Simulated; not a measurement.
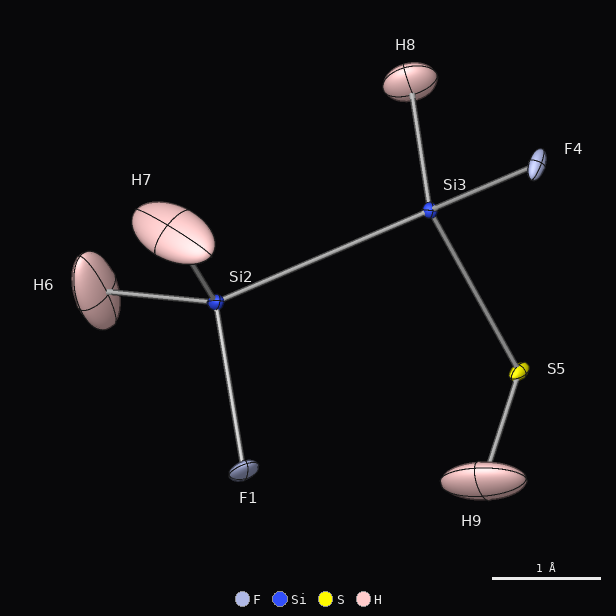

Displacement ellipsoids at the 50 % level, from the internal vibrations of the free molecule (harmonic, no overall translation or rotation; no half-axis is drawn under 0.075 Å). Vibrations computed with RKS PBE0-D4/def2-TZVP. Temperature: 100 K.

Question. Which atom moves most?

Answer. H7, with U_eq = 0.0486 Å².

Question. Does H7 move more along its bond or across it?

Answer. Across it: the root-mean-square amplitude is 0.107 Å along the bond and up to 0.328 Å across, since bending and torsion are softer than stretching.

Give the displacement parameters, one line for each set of equivalent atoms.

```
atom  U_eq (Å²)   rms amplitudes (Å)
  F1     0.0122  0.030, 0.092, 0.165
 Si2     0.0028  0.026, 0.039, 0.078
 Si3     0.0014  0.031, 0.037, 0.042
  F4     0.0054  0.040, 0.055, 0.108
  S5     0.0033  0.029, 0.041, 0.085
  H6     0.0449  0.093, 0.163, 0.315
  H7     0.0486  0.095, 0.171, 0.328
  H8     0.0205  0.093, 0.157, 0.167
  H9     0.0380  0.099, 0.182, 0.266
```

The PBE0-D4/def2-TZVP vibrational analysis behind this (9 atoms in its input) took 2.1 min (wall time) on 4 threads of Arm Neoverse V1. Launch command: `dft run in.yaml --threads 4 --pin off --events-out ev --progress --plain --max-ram 10444MiB`. The host was shared, so the time is rough. The program was a development build.
